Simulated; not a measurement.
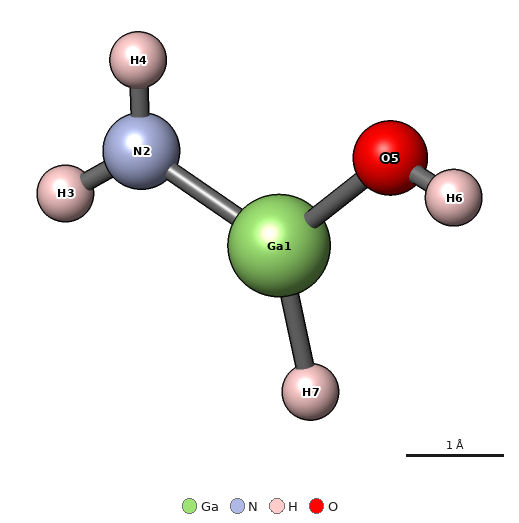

**Figure 1.** The input geometry (ball-and-stick view, seen at an oblique angle; atoms are numbered from 1 in the order of the input). Sticks mark near contacts. Bond lengths as drawn: Ga–H 1.62 Å, Ga–N 1.83 Å, Ga–O 1.81 Å, H–N 0.99 to 1.03 Å and H–O 0.94 Å.

# Molecular dynamics, with input and output: GaNH4O (part 1 of 5)

GaNH4O, computed with RHF/def2-SVP.

It belongs to a series of runs on one base structure; here: dynamics from the last frame of an earlier run. Figures and captions count atoms from 1; the log counts them from 0 in places.

The input:
```yaml
crystal:
  periodic: [false, false, false]
  atoms:
    - { symbol: Ga, position_ang: [0.004613, -0.169763, 0.11572] }
    - { symbol: "N", position_ang: [-0.040273, 0.042901, 1.928275] }
    - { symbol: H, position_ang: [-0.926122, 0.016066, 2.447833] }
    - { symbol: H, position_ang: [0.83168, 0.054814, 2.389178] }
    - { symbol: O, position_ang: [1.663479, -0.339985, -0.576606] }
    - { symbol: H, position_ang: [1.835104, -0.651199, -1.443443] }
    - { symbol: H, position_ang: [-1.290506, -0.083212, -0.850185] }
basis:
  gaussian: { orbitals: def2-SVP }
hamiltonian:
  xc: hf
md:
  timestep: 0.5
  n_steps: 166
  ensemble: nve
  temperature: 3000.0
  initial_velocities: maxwell_boltzmann
  seed: 90647
```

Command:
```bash
dft run input.yaml --threads 1 --pin off --max-ram 2048MiB --backend cpu --events-out ev --progress --plain --runs-dir out
```

Output:
```
Engine: dft, aarch64-unknown-linux-gnu
Functional definition: HF
  exchange = exact_x
  correlation = 0
855 factors; integrals over basis functions are off by at most 3.1e-4 eV
mean field evaluation 1: about -55903.3747 eV, gradient 4.7e1 eV
mean field evaluation 2: about -55903.4135 eV, gradient 4.7e1 eV
mean field evaluation 4: about -55907.8298 eV, gradient 2.8e0 eV
mean field evaluation 8: about -55907.8622 eV, gradient 1.5e-4 eV
mean field -55907.86219507 eV, -2054.5760399589 hartree, gradient 1.3e-5 eV, S^2 0.000000; 0 other end points of the search recorded, 0 dependent functions left out
the calculation of the forces begins
reference -55907.86219507 eV, -2054.5760399589 hartree; 25, 25 occupied and 55, 55 virtual orbitals, 855 factors
md step     0: t =     0.00 fs  T =  3000.0 K  F+E_penalty+E_count = -55907.86219507 eV  E_kin = 1.938900 eV  conserved = -55905.92329509 eV  (32 SCF iters)
these checks for a lower state are left out or cut short: starts, cluster_reference, orbital_swaps, neighbouring_geometries, increment
855 factors; integrals over basis functions are off by at most 3.1e-4 eV
mean field evaluation 16: about -55907.8032 eV, gradient 1.4e-3 eV
mean field -55907.80322466 eV, -2054.5738728361 hartree, gradient 1.4e-5 eV, S^2 0.000000; 0 other end points of the search recorded, 0 dependent functions left out
the calculation of the forces begins
reference -55907.80322466 eV, -2054.5738728361 hartree; 25, 25 occupied and 55, 55 virtual orbitals, 855 factors
md step     1: t =     0.50 fs  T =  2911.2 K  F+E_penalty+E_count = -55907.80322466 eV  E_kin = 1.881506 eV  conserved = -55905.92171896 eV  (33 SCF iters)
[... from here on the SCF iterations and repeated set-up lines of each step are left out, up to the last step ...]
md step     2: t =     1.00 fs  T =  2698.4 K  F+E_penalty+E_count = -55907.66197722 eV  E_kin = 1.743994 eV  conserved = -55905.91798326 eV  (33 SCF iters)
md step     3: t =     1.50 fs  T =  2443.6 K  F+E_penalty+E_count = -55907.49385644 eV  E_kin = 1.579284 eV  conserved = -55905.91457250 eV  (33 SCF iters)
md step     4: t =     2.00 fs  T =  2224.6 K  F+E_penalty+E_count = -55907.35084595 eV  E_kin = 1.437750 eV  conserved = -55905.91309644 eV  (33 SCF iters)
md step     5: t =     2.50 fs  T =  2078.7 K  F+E_penalty+E_count = -55907.25687049 eV  E_kin = 1.343492 eV  conserved = -55905.91337816 eV  (33 SCF iters)
md step     6: t =     3.00 fs  T =  2003.8 K  F+E_penalty+E_count = -55907.20918485 eV  E_kin = 1.295040 eV  conserved = -55905.91414526 eV  (32 SCF iters)
md step     7: t =     3.50 fs  T =  1982.8 K  F+E_penalty+E_count = -55907.19613244 eV  E_kin = 1.281513 eV  conserved = -55905.91461963 eV  (33 SCF iters)
md step     8: t =     4.00 fs  T =  2002.1 K  F+E_penalty+E_count = -55907.20901679 eV  E_kin = 1.293966 eV  conserved = -55905.91505069 eV  (32 SCF iters)
md step     9: t =     4.50 fs  T =  2047.7 K  F+E_penalty+E_count = -55907.23949977 eV  E_kin = 1.323418 eV  conserved = -55905.91608191 eV  (33 SCF iters)
md step    10: t =     5.00 fs  T =  2093.4 K  F+E_penalty+E_count = -55907.27091987 eV  E_kin = 1.352986 eV  conserved = -55905.91793390 eV  (33 SCF iters)
md step    11: t =     5.50 fs  T =  2098.1 K  F+E_penalty+E_count = -55907.27582516 eV  E_kin = 1.355995 eV  conserved = -55905.91982987 eV  (33 SCF iters)
md step    12: t =     6.00 fs  T =  2024.4 K  F+E_penalty+E_count = -55907.22829072 eV  E_kin = 1.308346 eV  conserved = -55905.91994479 eV  (33 SCF iters)
md step    13: t =     6.50 fs  T =  1877.1 K  F+E_penalty+E_count = -55907.13007048 eV  E_kin = 1.213168 eV  conserved = -55905.91690240 eV  (33 SCF iters)
md step    14: t =     7.00 fs  T =  1724.0 K  F+E_penalty+E_count = -55907.02699554 eV  E_kin = 1.114218 eV  conserved = -55905.91277716 eV  (33 SCF iters)
md step    15: t =     7.50 fs  T =  1646.9 K  F+E_penalty+E_count = -55906.97684644 eV  E_kin = 1.064388 eV  conserved = -55905.91245848 eV  (33 SCF iters)
md step    16: t =     8.00 fs  T =  1651.3 K  F+E_penalty+E_count = -55906.98388367 eV  E_kin = 1.067223 eV  conserved = -55905.91666052 eV  (32 SCF iters)
md step    17: t =     8.50 fs  T =  1655.7 K  F+E_penalty+E_count = -55906.99039179 eV  E_kin = 1.070080 eV  conserved = -55905.92031201 eV  (31 SCF iters)
md step    18: t =     9.00 fs  T =  1583.9 K  F+E_penalty+E_count = -55906.94384342 eV  E_kin = 1.023692 eV  conserved = -55905.92015092 eV  (31 SCF iters)
md step    19: t =     9.50 fs  T =  1432.1 K  F+E_penalty+E_count = -55906.84336658 eV  E_kin = 0.925546 eV  conserved = -55905.91782037 eV  (33 SCF iters)
md step    20: t =    10.00 fs  T =  1244.8 K  F+E_penalty+E_count = -55906.72043604 eV  E_kin = 0.804526 eV  conserved = -55905.91590985 eV  (33 SCF iters)
md step    21: t =    10.50 fs  T =  1064.8 K  F+E_penalty+E_count = -55906.60309479 eV  E_kin = 0.688180 eV  conserved = -55905.91491495 eV  (33 SCF iters)
md step    22: t =    11.00 fs  T =   917.6 K  F+E_penalty+E_count = -55906.50708692 eV  E_kin = 0.593040 eV  conserved = -55905.91404675 eV  (32 SCF iters)
md step    23: t =    11.50 fs  T =   824.5 K  F+E_penalty+E_count = -55906.44582411 eV  E_kin = 0.532877 eV  conserved = -55905.91294734 eV  (33 SCF iters)
md step    24: t =    12.00 fs  T =   810.2 K  F+E_penalty+E_count = -55906.43563474 eV  E_kin = 0.523641 eV  conserved = -55905.91199391 eV  (33 SCF iters)
md step    25: t =    12.50 fs  T =   895.5 K  F+E_penalty+E_count = -55906.49049584 eV  E_kin = 0.578732 eV  conserved = -55905.91176379 eV  (33 SCF iters)
md step    26: t =    13.00 fs  T =  1084.0 K  F+E_penalty+E_count = -55906.61325813 eV  E_kin = 0.700598 eV  conserved = -55905.91265978 eV  (33 SCF iters)
md step    27: t =    13.50 fs  T =  1353.1 K  F+E_penalty+E_count = -55906.78930739 eV  E_kin = 0.874490 eV  conserved = -55905.91481765 eV  (33 SCF iters)
md step    28: t =    14.00 fs  T =  1650.5 K  F+E_penalty+E_count = -55906.98474548 eV  E_kin = 1.066746 eV  conserved = -55905.91799913 eV  (32 SCF iters)
md step    29: t =    14.50 fs  T =  1902.9 K  F+E_penalty+E_count = -55907.15109859 eV  E_kin = 1.229833 eV  conserved = -55905.92126525 eV  (31 SCF iters)
md step    30: t =    15.00 fs  T =  2039.9 K  F+E_penalty+E_count = -55907.24107436 eV  E_kin = 1.318376 eV  conserved = -55905.92269818 eV  (31 SCF iters)
md step    31: t =    15.50 fs  T =  2038.1 K  F+E_penalty+E_count = -55907.23756666 eV  E_kin = 1.317236 eV  conserved = -55905.92033050 eV  (32 SCF iters)
md step    32: t =    16.00 fs  T =  1956.7 K  F+E_penalty+E_count = -55907.17964709 eV  E_kin = 1.264597 eV  conserved = -55905.91505055 eV  (31 SCF iters)
md step    33: t =    16.50 fs  T =  1909.2 K  F+E_penalty+E_count = -55907.14563804 eV  E_kin = 1.233931 eV  conserved = -55905.91170753 eV  (32 SCF iters)
md step    34: t =    17.00 fs  T =  1966.5 K  F+E_penalty+E_count = -55907.18451286 eV  E_kin = 1.270938 eV  conserved = -55905.91357517 eV  (33 SCF iters)
md step    35: t =    17.50 fs  T =  2092.7 K  F+E_penalty+E_count = -55907.27052353 eV  E_kin = 1.352486 eV  conserved = -55905.91803724 eV  (33 SCF iters)
md step    36: t =    18.00 fs  T =  2190.6 K  F+E_penalty+E_count = -55907.33683000 eV  E_kin = 1.415795 eV  conserved = -55905.92103494 eV  (33 SCF iters)
md step    37: t =    18.50 fs  T =  2185.5 K  F+E_penalty+E_count = -55907.33373392 eV  E_kin = 1.412489 eV  conserved = -55905.92124446 eV  (33 SCF iters)
md step    38: t =    19.00 fs  T =  2062.4 K  F+E_penalty+E_count = -55907.25232241 eV  E_kin = 1.332937 eV  conserved = -55905.91938547 eV  (34 SCF iters)
md step    39: t =    19.50 fs  T =  1856.9 K  F+E_penalty+E_count = -55907.11678785 eV  E_kin = 1.200118 eV  conserved = -55905.91666989 eV  (34 SCF iters)
md step    40: t =    20.00 fs  T =  1628.8 K  F+E_penalty+E_count = -55906.96680870 eV  E_kin = 1.052722 eV  conserved = -55905.91408634 eV  (36 SCF iters)
md step    41: t =    20.50 fs  T =  1438.4 K  F+E_penalty+E_count = -55906.84185584 eV  E_kin = 0.929631 eV  conserved = -55905.91222479 eV  (34 SCF iters)
md step    42: t =    21.00 fs  T =  1330.2 K  F+E_penalty+E_count = -55906.77106587 eV  E_kin = 0.859704 eV  conserved = -55905.91136200 eV  (34 SCF iters)
md step    43: t =    21.50 fs  T =  1325.1 K  F+E_penalty+E_count = -55906.76802290 eV  E_kin = 0.856403 eV  conserved = -55905.91162002 eV  (34 SCF iters)
md step    44: t =    22.00 fs  T =  1416.3 K  F+E_penalty+E_count = -55906.82839548 eV  E_kin = 0.915332 eV  conserved = -55905.91306307 eV  (34 SCF iters)
md step    45: t =    22.50 fs  T =  1568.1 K  F+E_penalty+E_count = -55906.92912125 eV  E_kin = 1.013462 eV  conserved = -55905.91565969 eV  (34 SCF iters)
md step    46: t =    23.00 fs  T =  1718.7 K  F+E_penalty+E_count = -55907.02984460 eV  E_kin = 1.110797 eV  conserved = -55905.91904714 eV  (34 SCF iters)
md step    47: t =    23.50 fs  T =  1791.9 K  F+E_penalty+E_count = -55907.08020726 eV  E_kin = 1.158113 eV  conserved = -55905.92209384 eV  (34 SCF iters)
md step    48: t =    24.00 fs  T =  1727.1 K  F+E_penalty+E_count = -55907.03890072 eV  E_kin = 1.116236 eV  conserved = -55905.92266461 eV  (34 SCF iters)
md step    49: t =    24.50 fs  T =  1526.9 K  F+E_penalty+E_count = -55906.90566913 eV  E_kin = 0.986843 eV  conserved = -55905.91882622 eV  (33 SCF iters)
md step    50: t =    25.00 fs  T =  1289.3 K  F+E_penalty+E_count = -55906.74546042 eV  E_kin = 0.833262 eV  conserved = -55905.91219830 eV  (35 SCF iters)
md step    51: t =    25.50 fs  T =  1159.7 K  F+E_penalty+E_count = -55906.65855811 eV  E_kin = 0.749501 eV  conserved = -55905.90905727 eV  (34 SCF iters)
md step    52: t =    26.00 fs  T =  1203.1 K  F+E_penalty+E_count = -55906.69068407 eV  E_kin = 0.777553 eV  conserved = -55905.91313116 eV  (34 SCF iters)
md step    53: t =    26.50 fs  T =  1335.5 K  F+E_penalty+E_count = -55906.78293617 eV  E_kin = 0.863151 eV  conserved = -55905.91978542 eV  (35 SCF iters)
md step    54: t =    27.00 fs  T =  1411.0 K  F+E_penalty+E_count = -55906.83480624 eV  E_kin = 0.911939 eV  conserved = -55905.92286674 eV  (35 SCF iters)
md step    55: t =    27.50 fs  T =  1348.2 K  F+E_penalty+E_count = -55906.79277737 eV  E_kin = 0.871312 eV  conserved = -55905.92146554 eV  (36 SCF iters)
md step    56: t =    28.00 fs  T =  1163.4 K  F+E_penalty+E_count = -55906.66993278 eV  E_kin = 0.751919 eV  conserved = -55905.91801331 eV  (36 SCF iters)
md step    57: t =    28.50 fs  T =   927.3 K  F+E_penalty+E_count = -55906.51405100 eV  E_kin = 0.599313 eV  conserved = -55905.91473794 eV  (35 SCF iters)
md step    58: t =    29.00 fs  T =   713.6 K  F+E_penalty+E_count = -55906.37383495 eV  E_kin = 0.461207 eV  conserved = -55905.91262845 eV  (35 SCF iters)
md step    59: t =    29.50 fs  T =   572.7 K  F+E_penalty+E_count = -55906.28195663 eV  E_kin = 0.370139 eV  conserved = -55905.91181775 eV  (37 SCF iters)
md step    60: t =    30.00 fs  T =   525.0 K  F+E_penalty+E_count = -55906.25140548 eV  E_kin = 0.339311 eV  conserved = -55905.91209483 eV  (36 SCF iters)
md step    61: t =    30.50 fs  T =   564.4 K  F+E_penalty+E_count = -55906.27792953 eV  E_kin = 0.364748 eV  conserved = -55905.91318174 eV  (38 SCF iters)
md step    62: t =    31.00 fs  T =   664.5 K  F+E_penalty+E_count = -55906.34428318 eV  E_kin = 0.429491 eV  conserved = -55905.91479199 eV  (35 SCF iters)
md step    63: t =    31.50 fs  T =   786.9 K  F+E_penalty+E_count = -55906.42513964 eV  E_kin = 0.508550 eV  conserved = -55905.91658993 eV  (36 SCF iters)
md step    64: t =    32.00 fs  T =   889.2 K  F+E_penalty+E_count = -55906.49293672 eV  E_kin = 0.574716 eV  conserved = -55905.91822041 eV  (36 SCF iters)
md step    65: t =    32.50 fs  T =   935.2 K  F+E_penalty+E_count = -55906.52391197 eV  E_kin = 0.604441 eV  conserved = -55905.91947105 eV  (35 SCF iters)
md step    66: t =    33.00 fs  T =   900.4 K  F+E_penalty+E_count = -55906.50210095 eV  E_kin = 0.581925 eV  conserved = -55905.92017585 eV  (36 SCF iters)
md step    67: t =    33.50 fs  T =   779.5 K  F+E_penalty+E_count = -55906.42325424 eV  E_kin = 0.503822 eV  conserved = -55905.91943188 eV  (35 SCF iters)
md step    68: t =    34.00 fs  T =   606.9 K  F+E_penalty+E_count = -55906.30810014 eV  E_kin = 0.392248 eV  conserved = -55905.91585208 eV  (36 SCF iters)
md step    69: t =    34.50 fs  T =   473.5 K  F+E_penalty+E_count = -55906.21710888 eV  E_kin = 0.306046 eV  conserved = -55905.91106330 eV  (36 SCF iters)
md step    70: t =    35.00 fs  T =   480.3 K  F+E_penalty+E_count = -55906.22094148 eV  E_kin = 0.310400 eV  conserved = -55905.91054112 eV  (36 SCF iters)
md step    71: t =    35.50 fs  T =   634.0 K  F+E_penalty+E_count = -55906.32533337 eV  E_kin = 0.409737 eV  conserved = -55905.91559606 eV  (35 SCF iters)
md step    72: t =    36.00 fs  T =   827.1 K  F+E_penalty+E_count = -55906.45514839 eV  E_kin = 0.534554 eV  conserved = -55905.92059471 eV  (36 SCF iters)
md step    73: t =    36.50 fs  T =   943.5 K  F+E_penalty+E_count = -55906.53124822 eV  E_kin = 0.609780 eV  conserved = -55905.92146831 eV  (35 SCF iters)
md step    74: t =    37.00 fs  T =   947.9 K  F+E_penalty+E_count = -55906.53179473 eV  E_kin = 0.612598 eV  conserved = -55905.91919682 eV  (36 SCF iters)
md step    75: t =    37.50 fs  T =   878.4 K  F+E_penalty+E_count = -55906.48399398 eV  E_kin = 0.567710 eV  conserved = -55905.91628412 eV  (36 SCF iters)
md step    76: t =    38.00 fs  T =   796.1 K  F+E_penalty+E_count = -55906.42873684 eV  E_kin = 0.514500 eV  conserved = -55905.91423652 eV  (36 SCF iters)
md step    77: t =    38.50 fs  T =   747.5 K  F+E_penalty+E_count = -55906.39655943 eV  E_kin = 0.483139 eV  conserved = -55905.91342077 eV  (36 SCF iters)
md step    78: t =    39.00 fs  T =   753.4 K  F+E_penalty+E_count = -55906.40050207 eV  E_kin = 0.486948 eV  conserved = -55905.91355396 eV  (35 SCF iters)
md step    79: t =    39.50 fs  T =   813.2 K  F+E_penalty+E_count = -55906.43962697 eV  E_kin = 0.525563 eV  conserved = -55905.91406372 eV  (36 SCF iters)
md step    80: t =    40.00 fs  T =   917.5 K  F+E_penalty+E_count = -55906.50739298 eV  E_kin = 0.592959 eV  conserved = -55905.91443429 eV  (36 SCF iters)
md step    81: t =    40.50 fs  T =  1058.6 K  F+E_penalty+E_count = -55906.59894686 eV  E_kin = 0.684196 eV  conserved = -55905.91475058 eV  (36 SCF iters)
md step    82: t =    41.00 fs  T =  1227.6 K  F+E_penalty+E_count = -55906.70938405 eV  E_kin = 0.793419 eV  conserved = -55905.91596473 eV  (34 SCF iters)
md step    83: t =    41.50 fs  T =  1394.8 K  F+E_penalty+E_count = -55906.82034960 eV  E_kin = 0.901449 eV  conserved = -55905.91890040 eV  (35 SCF iters)
md step    84: t =    42.00 fs  T =  1498.1 K  F+E_penalty+E_count = -55906.89048975 eV  E_kin = 0.968192 eV  conserved = -55905.92229778 eV  (34 SCF iters)
md step    85: t =    42.50 fs  T =  1476.0 K  F+E_penalty+E_count = -55906.87644100 eV  E_kin = 0.953940 eV  conserved = -55905.92250073 eV  (34 SCF iters)
md step    86: t =    43.00 fs  T =  1343.1 K  F+E_penalty+E_count = -55906.78511729 eV  E_kin = 0.868073 eV  conserved = -55905.91704468 eV  (34 SCF iters)
md step    87: t =    43.50 fs  T =  1226.6 K  F+E_penalty+E_count = -55906.70279523 eV  E_kin = 0.792763 eV  conserved = -55905.91003254 eV  (34 SCF iters)
md step    88: t =    44.00 fs  T =  1272.2 K  F+E_penalty+E_count = -55906.73164108 eV  E_kin = 0.822196 eV  conserved = -55905.90944473 eV  (34 SCF iters)
md step    89: t =    44.50 fs  T =  1493.7 K  F+E_penalty+E_count = -55906.88070986 eV  E_kin = 0.965351 eV  conserved = -55905.91535920 eV  (34 SCF iters)
md step    90: t =    45.00 fs  T =  1769.0 K  F+E_penalty+E_count = -55907.06379976 eV  E_kin = 1.143333 eV  conserved = -55905.92046716 eV  (34 SCF iters)
md step    91: t =    45.50 fs  T =  1976.5 K  F+E_penalty+E_count = -55907.19868033 eV  E_kin = 1.277381 eV  conserved = -55905.92129925 eV  (33 SCF iters)
md step    92: t =    46.00 fs  T =  2077.8 K  F+E_penalty+E_count = -55907.26255227 eV  E_kin = 1.342869 eV  conserved = -55905.91968298 eV  (33 SCF iters)
md step    93: t =    46.50 fs  T =  2095.5 K  F+E_penalty+E_count = -55907.27232620 eV  E_kin = 1.354338 eV  conserved = -55905.91798794 eV  (34 SCF iters)
md step    94: t =    47.00 fs  T =  2063.7 K  F+E_penalty+E_count = -55907.25079136 eV  E_kin = 1.333796 eV  conserved = -55905.91699564 eV  (34 SCF iters)
md step    95: t =    47.50 fs  T =  2006.8 K  F+E_penalty+E_count = -55907.21330452 eV  E_kin = 1.297023 eV  conserved = -55905.91628128 eV  (34 SCF iters)
md step    96: t =    48.00 fs  T =  1945.3 K  F+E_penalty+E_count = -55907.17242344 eV  E_kin = 1.257234 eV  conserved = -55905.91518904 eV  (34 SCF iters)
md step    97: t =    48.50 fs  T =  1906.9 K  F+E_penalty+E_count = -55907.14622335 eV  E_kin = 1.232455 eV  conserved = -55905.91376833 eV  (34 SCF iters)
md step    98: t =    49.00 fs  T =  1923.6 K  F+E_penalty+E_count = -55907.15634679 eV  E_kin = 1.243206 eV  conserved = -55905.91314066 eV  (34 SCF iters)
md step    99: t =    49.50 fs  T =  2006.4 K  F+E_penalty+E_count = -55907.21131120 eV  E_kin = 1.296746 eV  conserved = -55905.91456536 eV  (33 SCF iters)
md step   100: t =    50.00 fs  T =  2121.3 K  F+E_penalty+E_count = -55907.28893926 eV  E_kin = 1.370973 eV  conserved = -55905.91796628 eV  (33 SCF iters)
md step   101: t =    50.50 fs  T =  2192.2 K  F+E_penalty+E_count = -55907.33854042 eV  E_kin = 1.416829 eV  conserved = -55905.92171187 eV  (33 SCF iters)
md step   102: t =    51.00 fs  T =  2140.0 K  F+E_penalty+E_count = -55907.30646215 eV  E_kin = 1.383055 eV  conserved = -55905.92340670 eV  (33 SCF iters)
md step   103: t =    51.50 fs  T =  1938.1 K  F+E_penalty+E_count = -55907.17333907 eV  E_kin = 1.252589 eV  conserved = -55905.92074969 eV  (32 SCF iters)
md step   104: t =    52.00 fs  T =  1659.1 K  F+E_penalty+E_count = -55906.98622714 eV  E_kin = 1.072257 eV  conserved = -55905.91396992 eV  (34 SCF iters)
md step   105: t =    52.50 fs  T =  1454.4 K  F+E_penalty+E_count = -55906.84857631 eV  E_kin = 0.939968 eV  conserved = -55905.90860837 eV  (32 SCF iters)
```

The run behind this (7 atoms in its input) took 3.1 min (wall time) on one thread of Arm Neoverse V2, with a peak memory of 0.14 GiB. The host was shared, so the time is rough. The program was a development build.
